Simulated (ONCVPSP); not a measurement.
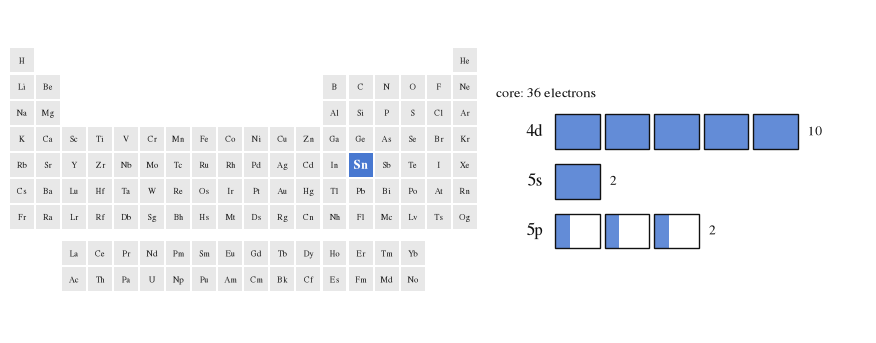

**Figure 1.** Left, the place of tin in the periodic table; right, the valence shells of the reference configuration: a box for each of the 2l + 1 orbitals, shaded by the share of the shell that is filled, with the electron count at the right.

Pseudopotential generation for Sn

- system: tin (Sn, Z = 50), core [Kr], reference valence 4d10 5s2 5p2, valence charge 14.
- method: ONCV potential, PBEsol, scalar-relativistic, made with ONCVPSP 4.0.1

## Input
```
# ATOM AND REFERENCE CONFIGURATION
# atsym  z   nc   nv     iexc    psfile
  Sn 50.00    8    3  -116133      upf
#
#   n    l    f
    1    0    2.00
    2    0    2.00
    2    1    6.00
    3    0    2.00
    3    1    6.00
    3    2   10.00
    4    0    2.00
    4    1    6.00
    4    2   10.00
    5    0    2.00
    5    1    2.00
#
# PSEUDOPOTENTIAL AND OPTIMIZATION
# lmax
    2
#
#   l,   rc,      ep,       ncon, nbas, qcut
    0    1.55    0.00    3    8    5.30
    1    2.45    0.00    4    9    3.40
    2    1.55    0.00    4    9   11.10
#
# LOCAL POTENTIAL
# lloc, lpopt,  rc(5),   dvloc0
    0    5    1.55    0.00
#
# VANDERBILT-KLEINMAN-BYLANDER PROJECTORs
# l, nproj, debl
    0    0    2.60
    1    3    3.60
    2    1    2.00
#
# MODEL CORE CHARGE
# icmod, fcfact, rcfact
    1    0.25    0.00
#
# LOG DERIVATIVE ANALYSIS
# epsh1, epsh2, depsh
   -2.00    5.00    0.02
#
# OUTPUT GRID
# rlmax, drl
    6.00    0.01
#
# TEST CONFIGURATIONS
# ncnf
    4
# nvcnf
#   n    l    f
    3
    4    2   10.00
    5    0    2.00
    5    1    1.00
#
    3
    4    2   10.00
    5    0    2.00
    5    1    0.00
#
    3
    4    2   10.00
    5    0    1.00
    5    1    0.00
#
    3
    4    2   10.00
    5    0    2.00
    5    1    1.50
#
```

Launched with:
```bash
oncvpsp.x < Sn.dat > Sn.out
```

## The program's output (extracts)
```
ONCVPSP  (Optimized Norm-Conservinng Vanderbilt PSeudopotential)
scalar-relativistic version 4.0.1

#   n    l    f        energy (Ha)
    1    0    2.00    -1.0656935E+03
    2    0    2.00    -1.6089060E+02
    2    1    6.00    -1.4445614E+02
    3    0    2.00    -3.1038288E+01
    3    1    6.00    -2.5668682E+01
    3    2   10.00    -1.7396687E+01
    4    0    2.00    -4.9150172E+00
    4    1    6.00    -3.2914150E+00
    4    2   10.00    -9.4784630E-01
    5    0    2.00    -3.8937506E-01
    5    1    2.00    -1.3629713E-01

Reference configufation results
  iterations    25
  all-electron total energy (Ha)   -6.17445273D+03

Begin loop to  construct optimized pseudo wave functions
and semi-local pseudopoentials for all angular momenta

Calculating optimized projector #   1

 for l=   0

    Fraction of norm inside rc  0.135487
    Optimizing pswf for qcut=   5.29 a_B^-1,  ecut=  14.00 Ha
    Residual kinetic energy error=  8.65D-05 Ha
 ERROR pspot:  first pseudo wave function has node,          program will stop
 ERROR pspot: try changing psp parameters for this l
```

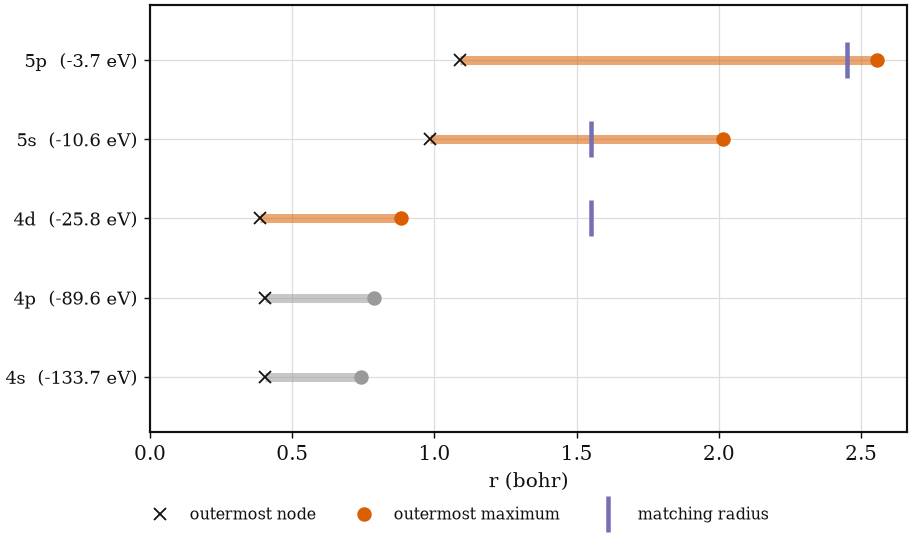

**Figure 2.** Outer shells of the all-electron reference atom: each bar runs from the outermost node (or the nucleus) to the outermost maximum of u(r); the tick is the radius chosen for the pseudo-wave. Shells without a tick have no pseudo-wave of their own. Levels, nodes and maxima are from ld1.x, scalar-relativistic.

- Radii against the shells: 4d: 1.55 bohr, outside the maximum; 5s: 1.55 bohr, between node and maximum; 5p: 2.45 bohr, between node and maximum.

## Outcome

```tsv
quantity	value
outcome	ended with an error
hardware	1 CPU thread, shared host
```

## What went wrong

The generator stopped with the message “ERROR pspot: first pseudo wave function has node, program will stop”. In words: the optimised pseudo-wave of the first projector has a node, so the radial equation cannot be inverted for a potential. It was at work on the s channel when it stopped.

The ONCVPSP run behind this lasted 0.27 s of wall time on one thread (processor not recorded).
